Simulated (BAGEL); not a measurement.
# singlet [SiNH3]2+: a chain of runs

Wanted: the energy (singlet [SiNH3]2+, HF/pcseg-0), then a structure relaxation (doublet [SiNH3]+, CASSCF(3,3)/pcseg-0) of H3NSi. 

The calculation is run with BAGEL 1.2.2.

## Step 1: The structure to begin with

[SiNH3]2+ has 5 atoms, charge +2, and is taken as a singlet. SMILES of the parent species: `N[SiH]`. The shape comes from a force field and isn't a relaxed structure. This is one conformer, not always the lowest. That shape belongs to the parent species and isn't relaxed for this state.

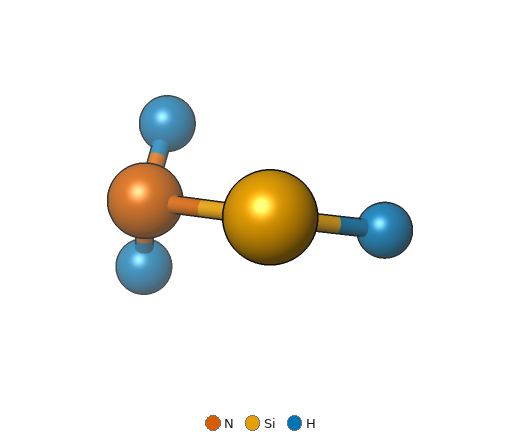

Viewed from a chosen angle; nitrogen orange, silicon amber, hydrogen blue.

## Step 2: A single-point energy at HF/pcseg-0 (density fitting with svp-jkfit) (run 1)

The input, job.json:

```json
{ "bagel": [

{
  "title": "molecule",
  "basis": "pcseg-0.json",
  "df_basis": "svp-jkfit",
  "angstrom": true,
  "geometry": [
    { "atom": "N", "xyz": [   -0.207400,   -0.666700,    0.428900 ] },
    { "atom": "Si", "xyz": [    0.473700,    0.900100,    0.594300 ] },
    { "atom": "H", "xyz": [    0.272500,   -1.210500,   -0.208600 ] },
    { "atom": "H", "xyz": [   -1.080500,   -0.515900,   -0.056700 ] },
    { "atom": "H", "xyz": [    0.591600,    1.419300,   -0.799300 ] }
  ]
},
{ "title": "hf", "charge": 2 },
{ "title": "print", "file": "orbitals.molden", "orbitals": true }

]}
```

The basis set pcseg-0 is read from a file made from the Basis Set Exchange's data (not shown).

Launch:

```sh
$ BAGEL_NUM_THREADS=1 BAGEL job.json > job.out
```

The log of the run:

```text
* using 1 threads per process

  ===============================================================
  ===============================================================

  *** Geometry ***

  { "atom" : "N", "xyz" : [     -0.391929,     -1.259880,      0.810504 ] },
  { "atom" : "Si", "xyz" : [      0.895163,      1.700942,      1.123064 ] },
  { "atom" : "H", "xyz" : [      0.514950,     -2.287513,     -0.394197 ] },
  { "atom" : "H", "xyz" : [     -2.041849,     -0.974910,     -0.107147 ] },
  { "atom" : "H", "xyz" : [      1.117962,      2.682088,     -1.510458 ] },

  Number of auxiliary basis functions:      259

  Since a DF basis is specified, we compute 2- and 3-index integrals:
    o Being stored without compression. Storage requirement is 0.002 GB

  Number of basis functions:       28
  Number of electrons      :       24

    * METHOD: MOLECULE                             0.04

  *** RHF ***

  === Nuclear Repulsion ===
    51.5086973745

      * DIIS with orbital gradients will be used.

  === RHF iteration (pcseg-0.json) ===
      0       -343.43846940          0.03904239           0.00
      1       -343.49928670          0.04088559           0.00
      2       -343.59189193          0.00297741           0.00
      3       -343.59333401          0.00094510           0.00
      4       -343.59350490          0.00041403           0.00
      5       -343.59355298          0.00017857           0.00
      6       -343.59356712          0.00005930           0.00
      7       -343.59356891          0.00002286           0.00
      8       -343.59356913          0.00000673           0.00
      9       -343.59356914          0.00000387           0.00
     10       -343.59356914          0.00000072           0.00
     11       -343.59356914          0.00000013           0.00
     12       -343.59356914          0.00000005           0.00
     13       -343.59356914          0.00000002           0.00
     14       -343.59356914          0.00000001           0.00
    * SCF iteration converged.

    * Permanent dipole moment:
           (   -0.623865,    -1.710663,     0.528097) a.u.

    * METHOD: HF                                   0.09

    * METHOD: PRINT                                0.00

  ===============================================================
```

Run time: 0.26 s. Hardware: 1 thread of Arm Neoverse V1, shared host.

## Step 3: Doublet [SiNH3]+: a structure relaxation at CASSCF(3,3)/pcseg-0 (density fitting with svp-jkfit, 2 states averaged) (run 2)

The input, job.json:

```json
{ "bagel" : [

{
  "title" : "molecule",
  "basis" : "pcseg-0.json",
  "df_basis" : "svp-jkfit",
  "angstrom" : true,
  "geometry" : [
    { "atom" : "N", "xyz" : [   -0.207400,   -0.666700,    0.428900 ] },
    { "atom" : "Si", "xyz" : [    0.473700,    0.900100,    0.594300 ] },
    { "atom" : "H", "xyz" : [    0.272500,   -1.210500,   -0.208600 ] },
    { "atom" : "H", "xyz" : [   -1.080500,   -0.515900,   -0.056700 ] },
    { "atom" : "H", "xyz" : [    0.591600,    1.419300,   -0.799300 ] }
  ]
},
{ "title" : "hf", "charge" : 2 },
{
  "title" : "optimize",
  "opttype" : "energy",
  "maxiter" : 40,
  "method" : [
    {
      "title" : "casscf",
      "nstate" : 2,
      "nact" : 3,
      "nclosed" : 10,
      "charge" : 1,
      "nspin" : 1,
      "active" : [11, 12, 13],
      "maxiter" : 200,
      "natocc" : true
    }
  ]
}

]}
```

The basis set pcseg-0 is read from a file made from the Basis Set Exchange's data (not shown).

Launch:

```sh
$ BAGEL_NUM_THREADS=1 BAGEL job.json > job.out
```

The log of the run:

```text
* using 1 threads per process

  ===============================================================
  ===============================================================

  *** Geometry ***

  { "atom" : "N", "xyz" : [     -0.391929,     -1.259880,      0.810504 ] },
  { "atom" : "Si", "xyz" : [      0.895163,      1.700942,      1.123064 ] },
  { "atom" : "H", "xyz" : [      0.514950,     -2.287513,     -0.394197 ] },
  { "atom" : "H", "xyz" : [     -2.041849,     -0.974910,     -0.107147 ] },
  { "atom" : "H", "xyz" : [      1.117962,      2.682088,     -1.510458 ] },

  Number of auxiliary basis functions:      259

  Since a DF basis is specified, we compute 2- and 3-index integrals:
    o Being stored without compression. Storage requirement is 0.002 GB

  Number of basis functions:       28
  Number of electrons      :       24

    * METHOD: MOLECULE                             0.04

  *** RHF ***

  === Nuclear Repulsion ===
    51.5086973745

      * DIIS with orbital gradients will be used.

  === RHF iteration (pcseg-0.json) ===
      0       -343.43846940          0.03904239           0.00
      1       -343.49928670          0.04088559           0.00
      2       -343.59189193          0.00297741           0.00
      3       -343.59333401          0.00094510           0.00
      4       -343.59350490          0.00041403           0.00
      5       -343.59355298          0.00017857           0.00
      6       -343.59356712          0.00005930           0.00
      7       -343.59356891          0.00002286           0.00
      8       -343.59356913          0.00000673           0.00
      9       -343.59356914          0.00000387           0.00
     10       -343.59356914          0.00000072           0.00
     11       -343.59356914          0.00000013           0.00
     12       -343.59356914          0.00000005           0.00
     13       -343.59356914          0.00000002           0.00
     14       -343.59356914          0.00000001           0.00
    * SCF iteration converged.

    * Permanent dipole moment:
           (   -0.623865,    -1.710663,     0.528097) a.u.

    * METHOD: HF                                   0.09

    o Connectivitiy analysis
       bond:       0     1     bond length    3.2436 bohr
       bond:       0     2     bond length    1.8248 bohr
       bond:       0     3     bond length    1.9093 bohr
       bond:       1     4     bond length    2.8192 bohr
      Nonredundant internal coordinate generated (dim = 9)
    * Use approximate Hessian for optimization
  ---------------------------
      CASSCF calculation
  ---------------------------

    ==== Active orbitals : =====
         Orbital 11
         Orbital 12
         Orbital 13
    ============================

    * nstate   :      2
    * nclosed  :     10
    * nact     :      3
    * nvirt    :     15
  === CASSCF iteration (pcseg-0.json) ===

    * Using the second-order algorithm

      0  0      -344.20105733     2.34e-02      0.00
      0  1      -344.11679191     0.00e+00      0.00

      1  0      -344.21616596     4.01e-03      0.02
      1  1      -344.14407070     0.00e+00      0.02

      2  0      -344.21526209     1.38e-03      0.02
      2  1      -344.14666968     0.00e+00      0.02

      3  0      -344.21453199     8.59e-04      0.02
      3  1      -344.14761138     0.00e+00      0.02

      4  0      -344.21394868     6.73e-04      0.02
      4  1      -344.14830513     0.00e+00      0.02

      5  0      -344.21344901     5.72e-04      0.02
      5  1      -344.14888340     0.00e+00      0.02

      6  0      -344.21301083     4.98e-04      0.03
      6  1      -344.14937937     0.00e+00      0.03

      7  0      -344.21262476     4.35e-04      0.03
      7  1      -344.14980817     0.00e+00      0.03

      8  0      -344.21228494     3.80e-04      0.02
      8  1      -344.15017965     0.00e+00      0.02

      9  0      -344.21198653     3.31e-04      0.02
      9  1      -344.15050155     0.00e+00      0.02

     10  0      -344.21172511     2.89e-04      0.02
     10  1      -344.15078042     0.00e+00      0.02

     11  0      -344.21149659     2.52e-04      0.02
     11  1      -344.15102192     0.00e+00      0.02
[... 375 further lines ...]
  * Gradient computed with                              0.45

  === Convergence status ===

                         Maximum     Tolerance   Converged?
  * Gradient            0.126571      0.000300           No
  * Displacement        0.732724      0.001200           No
  * Energy change    -344.209985      0.000001           No

  *** Geometry optimization started ***
     iter         energy               grad rms       time

      1       -344.20998467          0.05679376        2.27
      2       -344.22078457          0.03184259        0.80
      3       -344.23655560          0.02347829        0.64
      4       -344.24741930          0.02443536        1.41
      5       -344.25508228          0.01947866        1.17
      6       -344.22628836          0.04023546        0.76
      7       -344.25861730          0.01991072        1.58
      8       -344.22320588          0.02561356        2.25
      9       -344.22785744          0.02489531        1.83
     10       -344.20845698          0.04633325        0.76
     11       -344.23214447          0.02894253        0.76
     12       -344.24703180          0.02187078        1.06
     13       -344.25003769          0.01981100        1.05
     14       -344.25366157          0.01633873        0.91
     15       -344.25754508          0.01368613        0.74
     16       -344.25916740          0.02269284        0.64
     17       -344.26274529          0.00633089        0.64
     18       -344.26443043          0.00412280        0.59
     19       -344.26487355          0.00345942        0.63
     20       -344.26547953          0.00379631        0.62
     21       -344.26574848          0.00273240        0.60
     22       -344.26587287          0.00266021        0.62
     23       -344.26588933          0.00262879        0.59
     24       -344.26588792          0.00244030        0.57
     25       -344.26587967          0.00172837        0.59
     26       -344.26586454          0.00097194        0.59
     27       -344.26586793          0.00172263        0.58
     28       -344.26587275          0.00121985        0.57
     29       -344.26274257          0.01279724        0.63
     30       -344.26143913          0.01977493        0.60
     31       -344.26397094          0.00908887        0.63
     32       -344.26538846          0.00546615        0.59
     33       -344.25775380          0.01928487        0.67
     34       -344.25525528          0.02730810        0.63
     35       -344.24893810          0.02422176        0.66
     36       -344.25442492          0.01678726        0.68
     37       -344.25257062          0.02142258        0.67
     38       -344.25248225          0.01922959        0.65
     39       -344.25233473          0.02046685        0.65

  *** Geometry ***

  { "atom" : "N", "xyz" : [     -0.427267,     -1.343870,      0.810630 ] },
  { "atom" : "Si", "xyz" : [      0.942544,      1.870086,      0.940553 ] },
  { "atom" : "H", "xyz" : [      0.537623,     -2.769509,      1.726914 ] },
  { "atom" : "H", "xyz" : [     -2.352687,     -1.787167,      1.038724 ] },
  { "atom" : "H", "xyz" : [      0.990162,      2.196265,     -2.223164 ] },

    * METHOD: OPTIMIZE                            32.85

  ===============================================================
```

It took 33 s on 1 thread of Arm Neoverse V1, shared host.

The run stopped without converging.

## Step 4: Outcome

```
                        quantity                      value
 run 1, HF/pcseg-0: total energy              -343.59357 Eh
  run 1, HF/pcseg-0: HOMO energy                  -25.32 eV
  run 1, HF/pcseg-0: LUMO energy                  -16.41 eV
run 1, HF/pcseg-0: HOMO–LUMO gap                    8.90 eV
                doublet [SiNH3]+  no result (not converged)
```

**Reading.** 1 of the 2 runs did not end normally.
